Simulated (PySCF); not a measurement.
# Run report: C₄H₈O₂S, NMR shielding calculation

- system: C₄H₈O₂S (sulfolane), SMILES O=S1(=O)CCCC1
- method: GIAO PBE0/pcSseg-1 NMR shielding, non-relativistic, gas phase (PySCF 2.14.0)

The geometry comes from this level: GFN2-xTB, MD frame at 1000 fs, 200 K. It belongs to a series of runs on one base structure; here: MD frame at 1000 fs, 200 K. Figures and captions count atoms from 1; the log counts them from 0 in places.

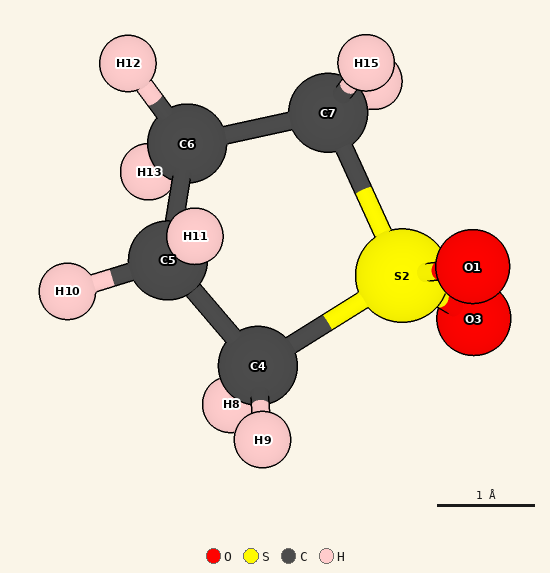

*The structure (ball-and-stick view, seen at a tilt; atoms are numbered from 1 in the order of the input).*

Bond lengths as drawn: C–C 1.50 to 1.54 Å, C–H 1.08 to 1.13 Å, C–S 1.78 to 1.88 Å and O–S 1.44 to 1.47 Å.

## Input
```
{"job": {"kind": "nmr", "xc": "PBE0", "basis": "pcSseg-1", "pop": false}, "charge": 0, "multiplicity": 1}
O      2.056000     1.393400     0.760100
S      0.840700     0.614200     1.038200
O      0.524000     0.372000     2.419800
C     -0.570700     1.272700     0.182800
C     -0.406500     0.579800    -1.157200
C     -0.142900    -0.911800    -0.872400
C      1.008200    -0.998900     0.083900
H     -1.471500     0.977700     0.702900
H     -0.526200     2.340100     0.022300
H     -1.289100     0.700100    -1.789200
H      0.442200     1.022700    -1.655300
H      0.060500    -1.410000    -1.839500
H     -1.079700    -1.318400    -0.462400
H      1.007200    -1.761000     0.879000
H      2.022900    -0.808600    -0.370300
```

The first line tells a small driver script what to run in PySCF; the rest is the geometry in Å.

Hardware: 1 CPU thread, shared host.

Run as:
```bash
OMP_NUM_THREADS=1 python <driver script> task.json out
```

## The program's output
```
coarse grid: 13104 points
cycle   1  E = -704.9691300563  dE =  1.620e+00  |g| = 1.135e+00  |ddm| = 3.660e+00
cycle   2  E = -704.3089409926  dE =  6.602e-01  |g| = 2.197e+00  |ddm| = 2.907e+00
cycle   3  E = -705.1991867143  dE = -8.902e-01  |g| = 1.984e-01  |ddm| = 2.131e+00
cycle   4  E = -705.2073417590  dE = -8.155e-03  |g| = 8.595e-02  |ddm| = 2.335e-01
cycle   5  E = -705.2089195352  dE = -1.578e-03  |g| = 2.724e-02  |ddm| = 7.675e-02
cycle   6  E = -705.2090480933  dE = -1.286e-04  |g| = 8.391e-03  |ddm| = 2.632e-02
cycle   7  E = -705.2090607314  dE = -1.264e-05  |g| = 1.916e-03  |ddm| = 7.795e-03
cycle   8  E = -705.2090615453  dE = -8.139e-07  |g| = 3.320e-04  |ddm| = 2.267e-03
final grid: 121976 points
cycle   9  E = -705.2747315883  dE = -2.410e-05  |g| = 1.162e-02  |ddm| = 2.814e-02
cycle  10  E = -705.2746857486  dE =  4.584e-05  |g| = 1.887e-02  |ddm| = 2.513e-02
cycle  11  E = -705.2747596107  dE = -7.386e-05  |g| = 2.303e-03  |ddm| = 1.654e-02
cycle  12  E = -705.2747605919  dE = -9.812e-07  |g| = 2.170e-04  |ddm| = 1.822e-03
cycle  13  E = -705.2747606015  dE = -9.553e-09  |g| = 1.093e-04  |ddm| = 2.800e-04
cycle  14  E = -705.2747606032  dE = -1.772e-09  |g| = 5.284e-05  |ddm| = 1.184e-04
cycle  15  E = -705.2747606037  dE = -5.004e-10  |g| = 1.041e-05  |ddm| = 4.710e-05
```

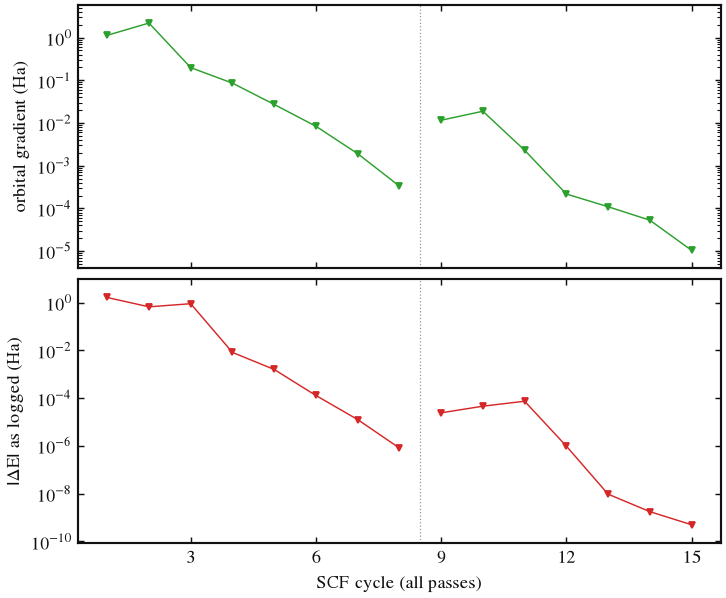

*Convergence of the self-consistent field: orbital gradient and size of the energy change against the SCF cycle. The dotted line marks the change from a coarse to the final integration grid.*

The first 8 cycles use a coarse grid, the final grid takes over at cycle 9, and the field converges after 15 cycles in all.

```
converged SCF energy = -705.2747606037

GIAO shielding tensors (ppm)
atom      isotropic    diamagn.    paramagn.     s11        s22        s33       span
  0 O       80.800     398.674    -317.874     20.248     93.555    128.596    108.349
  1 S      138.437    1050.047    -911.610     36.701    166.718    211.893    175.192
  2 O       92.967     398.130    -305.162     29.479     92.257    157.165    127.686
  3 C      136.914     256.482    -119.568    111.198    132.571    166.973     55.775
  4 C      156.738     252.020     -95.282    137.574    161.380    171.259     33.685
  5 C      159.632     248.279     -88.647    147.172    158.999    172.725     25.553
  6 C      113.273     255.749    -142.476     75.872     98.992    164.955     89.082
  7 H       29.537      31.878      -2.341     25.853     27.741     35.017      9.164
  8 H       28.864      30.056      -1.192     26.141     26.817     33.634      7.494
  9 H       29.585      30.648      -1.063     24.844     27.095     36.815     11.971
 10 H       29.983      32.249      -2.266     26.322     27.869     35.759      9.438
 11 H       28.987      29.126      -0.139     24.433     26.126     36.401     11.968
 12 H       29.651      30.849      -1.198     25.412     27.339     36.201     10.789
 13 H       27.783      29.822      -2.040     25.477     26.721     31.149      5.672
 14 H       27.509      29.781      -2.271     24.562     27.028     30.937      6.374
```

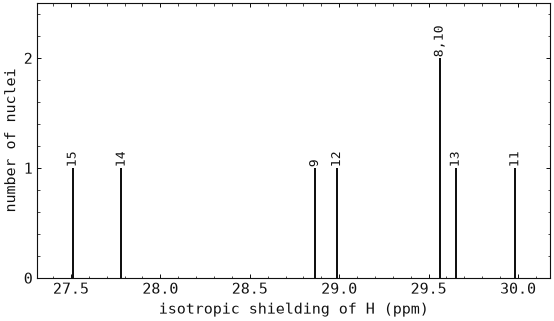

*Isotropic shieldings of the hydrogen nuclei in this fixed geometry, labelled by atom number; shielding grows to the right, so chemical shift grows to the left.*

The least shielded is H15 (27.5 ppm), the most shielded H11 (30.0 ppm).

## Key numbers

```tsv
quantity	value
outcome	converged
total energy	−705.274761 hartree
HOMO	−7.93 eV
LUMO	0.73 eV
dipole moment	5.41 D
isotropic shielding, O	80.8 to 93.0 ppm
isotropic shielding, S	138.4 ppm
isotropic shielding, C	113.3 to 159.6 ppm
isotropic shielding, H	27.5 to 30.0 ppm
wall time	48 s
peak memory	0.78 GiB
```

Hardware used: one thread of Intel Xeon at 2.5 GHz. The machine was shared with other jobs.
